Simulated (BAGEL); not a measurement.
# CH3F (fluoromethane): FCI/STO-3G (density fitting with qzvpp-jkfit)

Aim: the energy change on altering one bond length of CH3F (fluoromethane) at FCI/STO-3G (density fitting with qzvpp-jkfit), from 2 runs. 

The calculation is run with BAGEL 1.2.2.

19 further runs of the same task are left out: 6 that didn't finish, 13 set aside as unsound or not needed.

## 1. The system as given

CH3F: 5 atoms, total charge 0, spin state singlet. As SMILES, `CF`. The shape is that of a PBE0-D4/def2-TZVP optimisation.

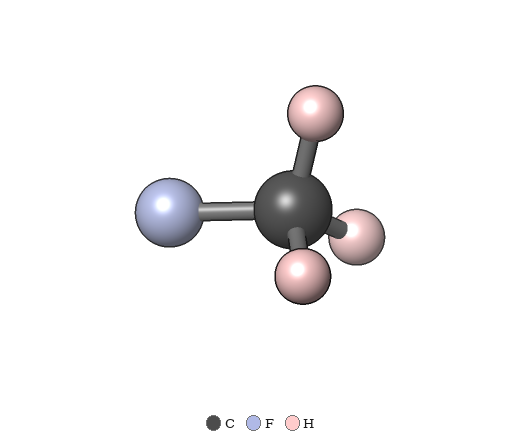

Viewed from a chosen angle; carbon dark grey, fluorine light blue, hydrogen pink.

## 2. A single-point energy at FCI/STO-3G (density fitting with qzvpp-jkfit)

input.json reads:

```json
{ "bagel" : [

{
  "title" : "molecule",
  "basis" : "sto-3g",
  "df_basis" : "qzvpp-jkfit",
  "angstrom" : true,
  "geometry" : [
    { "atom" : "C", "xyz" : [   -0.050700,    0.032900,    0.007800 ] },
    { "atom" : "F", "xyz" : [    1.094100,   -0.710500,   -0.168600 ] },
    { "atom" : "H", "xyz" : [   -0.918700,   -0.626900,   -0.058000 ] },
    { "atom" : "H", "xyz" : [   -0.104800,    0.796000,   -0.772000 ] },
    { "atom" : "H", "xyz" : [   -0.019800,    0.508500,    0.990700 ] }
  ]
},
{
  "title" : "hf"
},
{
  "title" : "fci",
  "nstate" : 1,
  "ncore" : 2
}

]}
```

On the command line:

```console
$ BAGEL_NUM_THREADS=1 BAGEL input.json > input.out
```

The log of the run:

```text
* using 1 threads per process

  ===============================================================
  ===============================================================

  *** Geometry ***

  { "atom" : "C", "xyz" : [     -0.095809,      0.062172,      0.014740 ] },
  { "atom" : "F", "xyz" : [      2.067549,     -1.342650,     -0.318608 ] },
  { "atom" : "H", "xyz" : [     -1.736091,     -1.184669,     -0.109604 ] },
  { "atom" : "H", "xyz" : [     -0.198043,      1.504222,     -1.458869 ] },
  { "atom" : "H", "xyz" : [     -0.037417,      0.960926,      1.872152 ] },

  Number of auxiliary basis functions:      206

  Since a DF basis is specified, we compute 2- and 3-index integrals:
    o Being stored without compression. Storage requirement is 0.000 GB

  Number of basis functions:       13
  Number of electrons      :       18

    * METHOD: MOLECULE                             0.03

  *** RHF ***

  === Nuclear Repulsion ===
    37.4512500556

      * DIIS with orbital gradients will be used.

  === RHF iteration (sto-3g) ===
      0       -137.11221816          0.03144202           0.00
      1       -137.16562234          0.00672682           0.00
      2       -137.16834050          0.00171782           0.00
      3       -137.16862340          0.00018206           0.00
      4       -137.16862714          0.00002961           0.00
      5       -137.16862720          0.00000115           0.00
      6       -137.16862720          0.00000018           0.00
      7       -137.16862720          0.00000001           0.00
    * SCF iteration converged.

    * Permanent dipole moment:
           (    0.375807,    -0.244034,    -0.057904) a.u.

    * METHOD: HF                                   0.03

  ---------------------------
        FCI calculation
  ---------------------------

  Performs exactly the same way as Knowles & Handy 1984 CPL

  o alpha-beta strings
      length:           660
  o size of the space
      determinant space:  108900
      spin-adapted space: 32670

  o single displacement lists (alpha)
      length:         11550
  o single displacement lists (beta)
      length:         11550

     guess   0:   closed 1111111....          open ...........

  === FCI iteration ===

      0  0      -137.16862720     1.28e-03      0.16
      1  0      -137.25434284     4.57e-04      0.16
      2  0      -137.26179521     1.88e-04      0.16
      3  0      -137.26281448     7.39e-05      0.15
      4  0      -137.26294665     2.93e-05      0.15
      5  0      -137.26296470     1.07e-05      0.16
      6  0      -137.26296694     4.24e-06      0.16
      7  0      -137.26296726     1.43e-06      0.16
      8  0      -137.26296730     5.91e-07      0.16
      9  0      -137.26296731     2.23e-07      0.16
     10  0      -137.26296731     7.74e-08      0.16
     11  0      -137.26296731     2.87e-08      0.16
     12  0      -137.26296731     1.20e-08      0.16
     13  0      -137.26296731     3.64e-09      0.16
     14  0      -137.26296731     1.36e-09      0.16
     15  0      -137.26296731     4.63e-10      0.16
     16  0      -137.26296731     1.81e-10      0.16
     17  0 *    -137.26296731     6.80e-11      0.15

     * ci vector, state   0, <S^2> = 0.0000
       2222222....     0.9734536212
       2222.222...    -0.0967303342

    * METHOD: FCI                                  2.87

  ===============================================================
```

It took 3.3 s on 1 thread of AMD EPYC 7B13 (Zen 3), shared host; peak memory 0.18 GiB.

## 3. The distorted shape, same level

input.json reads:

```json
{ "bagel": [

{
  "title": "molecule",
  "basis": "sto-3g",
  "df_basis": "qzvpp-jkfit",
  "angstrom": true,
  "geometry": [
    { "atom": "C", "xyz": [      -0.034471,      -0.196017,       0.241726 ] },
    { "atom": "F", "xyz": [       1.110329,      -0.939417,       0.065326 ] },
    { "atom": "H", "xyz": [      -0.902471,      -0.855817,       0.175926 ] },
    { "atom": "H", "xyz": [      -0.104800,       0.796000,      -0.772000 ] },
    { "atom": "H", "xyz": [      -0.003571,       0.279583,       1.224626 ] }
  ]
},

{ "title": "hf" },

{ "title": "fci", "nstate": 1, "ncore": 2 }

]}
```

On the command line:

```console
$ BAGEL_NUM_THREADS=1 BAGEL input.json > input.out
```

The log of the run:

```text
* using 1 threads per process

  ===============================================================
  ===============================================================

  *** Geometry ***

  { "atom" : "C", "xyz" : [     -0.065141,     -0.370418,      0.456796 ] },
  { "atom" : "F", "xyz" : [      2.098218,     -1.775241,      0.123448 ] },
  { "atom" : "H", "xyz" : [     -1.705423,     -1.617260,      0.332452 ] },
  { "atom" : "H", "xyz" : [     -0.198043,      1.504222,     -1.458869 ] },
  { "atom" : "H", "xyz" : [     -0.006748,      0.528335,      2.314208 ] },

  Number of auxiliary basis functions:      206

  Since a DF basis is specified, we compute 2- and 3-index integrals:
    o Being stored without compression. Storage requirement is 0.000 GB

  Number of basis functions:       13
  Number of electrons      :       18

    * METHOD: MOLECULE                             0.03

  *** RHF ***

  === Nuclear Repulsion ===
    36.4314376550

      * DIIS with orbital gradients will be used.

  === RHF iteration (sto-3g) ===
      0       -137.05278593          0.03364148           0.00
      1       -137.10941945          0.00905975           0.00
      2       -137.11357100          0.00210255           0.00
      3       -137.11398814          0.00028212           0.00
      4       -137.11399649          0.00005098           0.00
      5       -137.11399671          0.00000263           0.00
      6       -137.11399671          0.00000082           0.00
      7       -137.11399671          0.00000024           0.00
      8       -137.11399671          0.00000002           0.00
      9       -137.11399671          0.00000000           0.00
    * SCF iteration converged.

    * Permanent dipole moment:
           (    0.362030,    -0.195464,    -0.098678) a.u.

    * METHOD: HF                                   0.04

  ---------------------------
        FCI calculation
  ---------------------------

  Performs exactly the same way as Knowles & Handy 1984 CPL

  o alpha-beta strings
      length:           660
  o size of the space
      determinant space:  108900
      spin-adapted space: 32670

  o single displacement lists (alpha)
      length:         11550
  o single displacement lists (beta)
      length:         11550

     guess   0:   closed 1111111....          open ...........

  === FCI iteration ===

      0  0      -137.11399671     1.32e-03      0.16
      1  0      -137.21318569     5.36e-04      0.16
      2  0      -137.22433798     2.54e-04      0.15
      3  0      -137.22630876     1.12e-04      0.16
      4  0      -137.22664147     4.78e-05      0.16
      5  0      -137.22669418     1.89e-05      0.17
      6  0      -137.22670153     7.82e-06      0.15
      7  0      -137.22670279     2.78e-06      0.15
      8  0      -137.22670295     1.20e-06      0.14
      9  0      -137.22670298     4.91e-07      0.15
     10  0      -137.22670299     1.99e-07      0.15
     11  0      -137.22670299     8.23e-08      0.15
     12  0      -137.22670299     3.65e-08      0.15
     13  0      -137.22670299     1.39e-08      0.15
     14  0      -137.22670299     6.62e-09      0.16
     15  0      -137.22670299     2.41e-09      0.16
     16  0      -137.22670299     9.86e-10      0.16
     17  0      -137.22670299     3.91e-10      0.16
     18  0      -137.22670299     1.59e-10      0.16
     19  0 *    -137.22670299     6.21e-11      0.15

     * ci vector, state   0, <S^2> = -0.0000
       2222222....     0.9625730641
       222222.2...    -0.1098240758
       2222.22.2..    -0.0738291319
       222a22b2...    -0.0513336926
       222b22a2...    -0.0513336926

    * METHOD: FCI                                  3.13

  ===============================================================
```

Wall time 3.6 s (1 thread of AMD EPYC 7B13 (Zen 3), shared host); peak memory 0.19 GiB.

## 4. Outcome

Level: FCI/STO-3G (density fitting with qzvpp-jkfit), 2 core orbitals frozen.

| quantity | value |
| --- | --- |
| first shape: total energy | -137.26297 Eh |
| distorted shape: total energy | -137.22670 Eh |
| energy change with the C1–H4 bond stretched from 1.092 to 1.420 Å | 0.987 eV |

What this shows: With the C1–H4 bond stretched from 1.092 to 1.420 Å the energy rises by 0.99 eV (95.2 kJ/mol). The first shape isn't relaxed at this level, so the change isn't measured from a minimum. The minimal basis adds a large error of its own.
